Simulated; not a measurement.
CH₅ClSi and related structures: several calculations on one system

### Relaxation

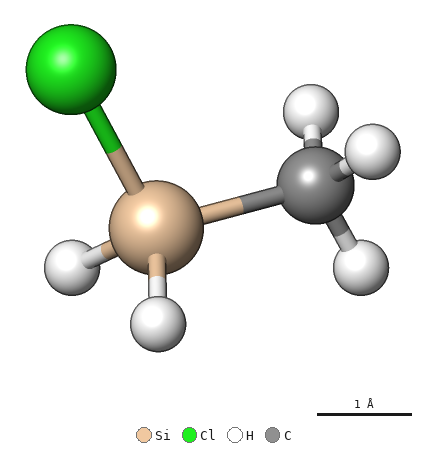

Starting structure of CH5ClSi. A ball-and-stick model, seen at a tilt.



These are results of an electronic-structure code, RKS PBE0-D4/def2-TZVP, not measurements.

Input
```yaml
crystal:
  periodic: [false, false, false]
  atoms:
    - {symbol: Si, position_ang: [-0.528593, -0.350681, -0.914337]}
    - {symbol: Cl, position_ang: [0.962506, 0.899754, -1.671646]}
    - {symbol: H, position_ang: [-0.638799, -1.462576, -1.887203]}
    - {symbol: H, position_ang: [-1.773672, 0.450868, -0.911635]}
    - {symbol: C, position_ang: [-0.040497, -0.918762, 0.778534]}
    - {symbol: H, position_ang: [-0.816952, -1.572839, 1.185225]}
    - {symbol: H, position_ang: [0.897647, -1.476291, 0.745804]}
    - {symbol: H, position_ang: [0.081708, -0.063700, 1.446548]}
basis:
  gaussian: {orbitals: def2-TZVP}
hamiltonian: {xc: pbe0, dispersion: d4}
relax: {f_tol: 0.005, max_steps: 200}
```

Command:
```bash
dft run in.yaml --threads 4 --pin off --events-out ev --progress --plain --max-ram 9574MiB
```

> What does the optimiser find from here?

After 5 geometry steps the energy has fallen by 0.91 kJ/mol. The largest force component goes from 0.41 to 0.0011 eV/Å. The atom that moves furthest after the best rigid fit is Si1 (0.025 Å). By element the largest moves are Si 0.025 Å, H 0.022 Å, C 0.006 Å, Cl 0.002 Å. Among the contacts that change: Si1–Cl2 2.088 → 2.062 Å, Si1–C5 1.851 → 1.857 Å. The run took 20 s on 4 threads of AMD EPYC (shared host).

Step by step:

```csv
step,"E − E(0), kJ/mol","largest force component, eV/Å"
0,0.00,0.4139
1,-0.82,0.1063
2,-0.89,0.0551
3,-0.91,0.0096
4,-0.91,0.0054
5,-0.91,0.0011
```

The structure at the end:

```xyz
8

Si   -0.5118   -0.3365   -0.9267
Cl    0.9611    0.9003   -1.6701
H    -0.6496   -1.4723   -1.8707
H    -1.7724    0.4449   -0.9059
C    -0.0411   -0.9164    0.7733
H    -0.8192   -1.5725    1.1733
H     0.8983   -1.4723    0.7462
H     0.0779   -0.0694    1.4519
```

### Relaxation

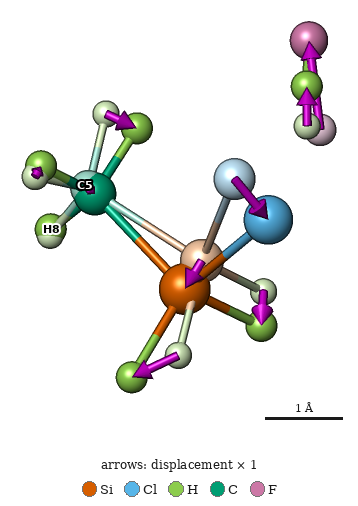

A relaxation of CH6ClFSi (started from a transition state, displaced along its imaginary mode). The starting structure is drawn faded, the final one solid; purple arrows show the displacements, at their true length. The two geometries are superimposed by the best rigid fit.

A ball-and-stick model, seen at a tilt.

Level of theory: RKS PBE0-D4/def2-TZVP. Set-up: force threshold 0.005 eV/Å; at most 200 steps.

Question: Atoms of which element are displaced furthest, and by how much?

Answer: Fluorine: up to 1.18 Å, against 0.73 Å for chlorine.

Question: What did the optimiser do to the structure, and how much energy did it gain?

Answer: The energy falls by 6.131 eV in 21 accepted moves (24 points after the start). Largest force component: 40 eV/Å at the start, 0.0039 eV/Å at the end. The line search rejected the trial steps at points 6, 11, 12 of the run, counted from 0. The F atom moves most after the best rigid fit: 1.18 Å. By element the largest moves are F 1.18 Å, Cl 0.73 Å, H 0.67 Å, Si 0.43 Å, C 0.11 Å. Among the contacts that change: F–Si 2.312 → 3.645 Å, Cl–H 1.889 → 2.207 Å, F–H 0.647 → 0.931 Å, Cl–Si 2.174 → 2.088 Å. Bond angles that change, for instance: Cl–Si–H 135.4° → 106.1°, Cl–Si–H 93.4° → 105.3°, H–Si–C 105.3° → 112.7°.

### Reaction

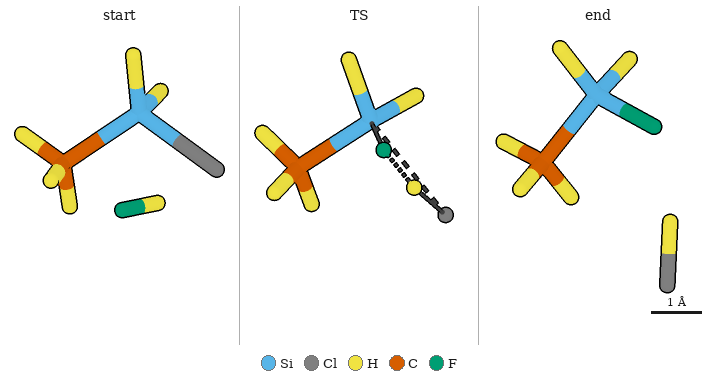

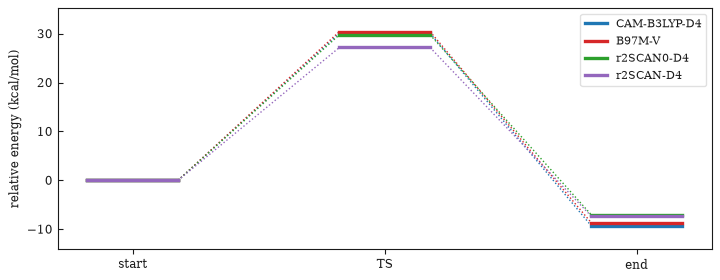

A reaction step of CH6ClFSi, with its energy diagram. A stick model, seen at a tilt. Dashed sticks mark bonds that form or break.

Stationary points at PBE0-D4/def2-TZVP, single-point energies with CAM-B3LYP-D4, B97M-V, r2SCAN0-D4, r2SCAN-D4 (def2-TZVPP where no basis is named). The energies are electronic, without zero-point or thermal terms, and both ends are the minima reached downhill from the saddle, with any fragments still in contact.

### What happens, and what does it cost?

Counted by bonded pieces, the start holds CH₅ClSi + HF and the end holds CH₅FSi + HCl. From the start over the saddle to the end, bonds form: F–Si (3.65 → 1.96 → 1.62 Å), Cl–H (2.21 → 1.66 → 1.29 Å). Bonds break: Cl–Si (2.09 → 2.44 → 4.26 Å), F–H (0.93 → 1.05 → 1.97 Å). The saddle has one imaginary mode, 379i cm⁻¹. With CAM-B3LYP-D4 the barrier is 30.1 kcal/mol from the start and 39.4 kcal/mol from the end, and the end lies 9.3 kcal/mol below the start.

| level | barrier from the start (kcal/mol) | barrier from the end (kcal/mol) | the end less the start (kcal/mol) |
| --- | --- | --- | --- |
| CAM-B3LYP-D4 | 30.1 | 39.4 | −9.3 |
| B97M-V | 30.4 | 39.1 | −8.7 |
| r2SCAN0-D4 | 29.8 | 36.8 | −7.1 |
| r2SCAN-D4 | 27.2 | 34.5 | −7.3 |

Limits of the set-up: the start holds two separate molecules, 2.2 Å apart at their closest, whose relative position is a soft coordinate.
